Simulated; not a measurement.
# CH₇AsO₂Si: what the fields show

The calculation's input:

```
crystal:
  periodic: [false, false, false]
  atoms:
    - { symbol: C, position_ang: [-1.5408, -1.263, 0.3961] }
    - { symbol: O, position_ang: [-0.8776, -0.7331, -0.7185] }
    - { symbol: As, position_ang: [0.8804, -1.0669, -0.4055] }
    - { symbol: Si, position_ang: [1.4727, 1.2057, -0.2265] }
    - { symbol: O, position_ang: [0.7762, 1.7998, 1.2361] }
    - { symbol: H, position_ang: [-1.4503, -2.3003, 0.4889] }
    - { symbol: H, position_ang: [-1.2579, -0.6926, 1.3209] }
    - { symbol: H, position_ang: [-2.6307, -1.0073, 0.2151] }
    - { symbol: H, position_ang: [1.2602, -1.0653, -1.8748] }
    - { symbol: H, position_ang: [0.7886, 1.9135, -1.328] }
    - { symbol: H, position_ang: [2.8461, 1.3856, -0.2338] }
    - { symbol: H, position_ang: [1.0679, 1.24507, 1.97551] }
basis:
  gaussian: { orbitals: def2-SVP }
hamiltonian:
  xc: hf
relax:
  f_tol: 0.015
  max_steps: 40
output:
  orbitals: {}
```

Run with:

```sh
dft run input.yaml --threads 2 --pin off --max-ram 3072MiB --backend cpu --events-out ev --progress --plain --runs-dir out
```

The fields are those of the relaxed geometry.

Computed with an electronic-structure code, RHF/def2-SVP.

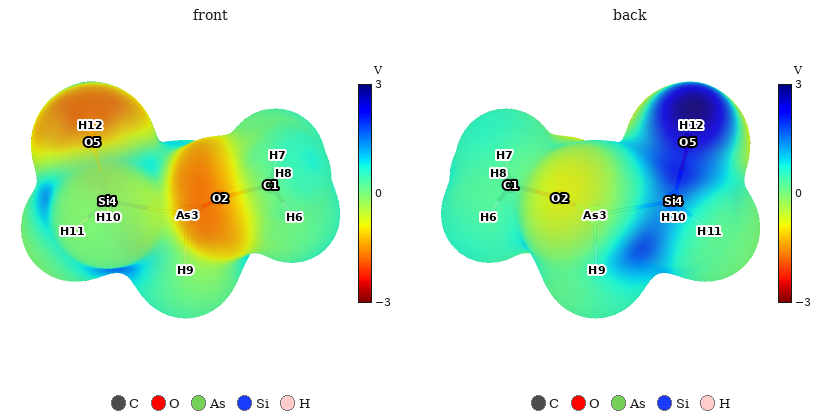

Figure 1. The molecular electrostatic potential painted on the density surface at 0.002 e/bohr³, seen from the front and from behind; the colour scale runs from red (negative) to blue (positive).

Question: Which sites attract a positive test charge, and which a negative one?

Answer: A positive charge is drawn to the negative regions and a negative charge to the positive ones. The most negative region (about −1.7 V) lies over O2, the most positive (about +2.8 V) over H12. O2 is a likely acceptor of a hydrogen bond.

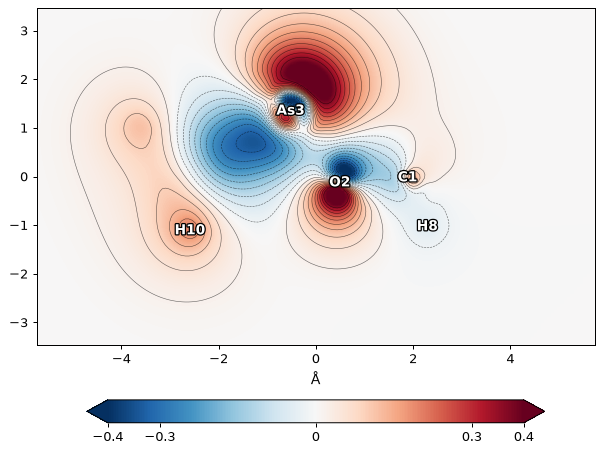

Figure 2. The HOMO on the plane of atoms C1, O2 and As3 (values in Å⁻³ᐟ²; the overall sign is arbitrary).

Question: What is the character of this orbital?

Answer: It lies mainly on As3 (about 65 %), Si4 (about 15 %) and O2 (about 10 %). Its energy is −9.34 eV.

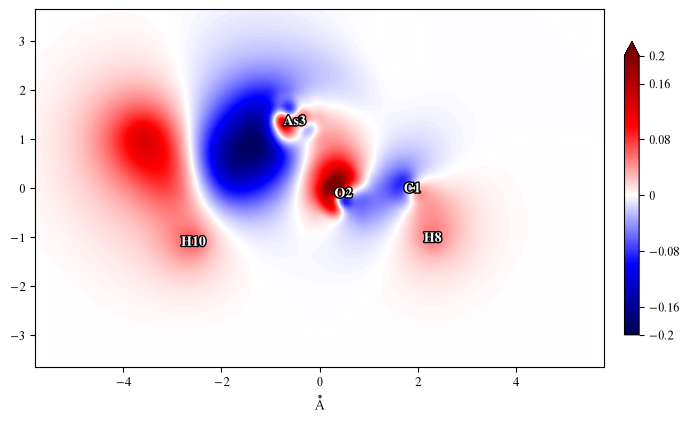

Figure 3. The HOMO−1 on the plane of atoms O2, C1 and H8 (values in Å⁻³ᐟ²; the overall sign is arbitrary).

Question: What is the character of this orbital?

Answer: By Hirshfeld shares it lies mainly on As3 (about 30 %), O2 (about 30 %), H9 (about 15 %) and Si4 (about 10 %). Its energy is −11.04 eV.

Cost: the run behind this (12 atoms in its input) took 96 s of wall time on 2 threads of Arm Neoverse V2, with a peak memory of 0.31 GiB. The host was shared, so the time is rough. The program was a development build.
